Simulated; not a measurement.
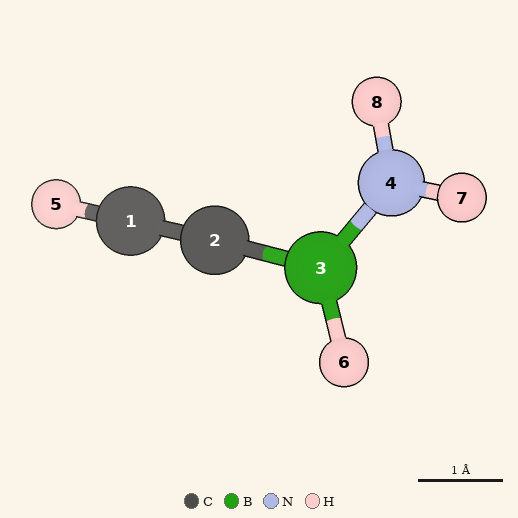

Orthographic view with a scale bar. The computed structure is the end point of a PBE0-D4/def2-TZVP optimisation. No frequency run is at hand to confirm it as a minimum.

Reconstruct the coordinates (Å) as seen: x to the right, y up, z towards the viewer, origin at the mean of the atomic positions.

```xyz
8
C2H4BN
C   -1.87   0.01  -1.12
C   -0.87  -0.22  -0.50
B    0.40  -0.54   0.29
N    1.25   0.47   0.71
H   -2.76   0.22  -1.67
H    0.68  -1.68   0.55
H    2.09   0.30   1.23
H    1.07   1.44   0.52
```

Cost: a run of the PBE0-D4/def2-TZVP calculation behind this (8 atoms in its input) took 20 s of wall time on 2 threads of Intel Xeon Platinum 8259CL. The host was shared with other jobs. The program was a development build.
